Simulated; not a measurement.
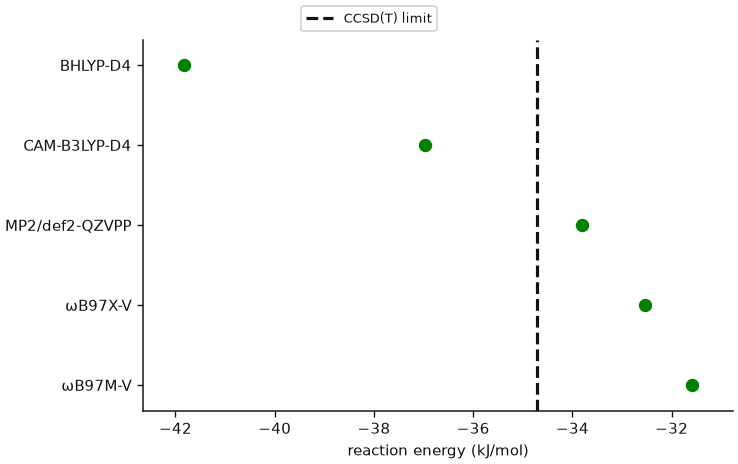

Electronic reaction energy of C₃H₄F₄ (FCC(F)(F)CF) + H₂ ([H][H]) → C₂H₃F₃ (FCC(F)F) + CH₃F (CF) (SMILES in brackets) at several levels (functionals in def2-TZVPP unless a basis is named), isolated molecules at PBE0-D4 triple-zeta geometries, minima by their frequencies, no zero-point or thermal terms. The line is frozen-core CCSD(T) at the basis limit (MP2 extrapolated from triple and quadruple zeta, plus CCSD(T) less MP2 in a smaller set). The distance of MP2/def2-QZVPP to the limit includes basis error.

Question: What do zero-point energy and temperature add?

Answer: Zero-point change 23.2 kJ/mol; at 298.15 K and 1 bar the CCSD(T) limit plus thermal terms gives an enthalpy of reaction of −15.4 and a free energy of −31.2 kJ/mol (harmonic PBE0-D4 modes, ideal gas).

Question: What range do the values span, the line included?

Answer: From −41.8 kJ/mol (BHLYP-D4) to −31.6 kJ/mol (ωB97M-V).

Known limits of this run: one conformer of each flexible molecule.
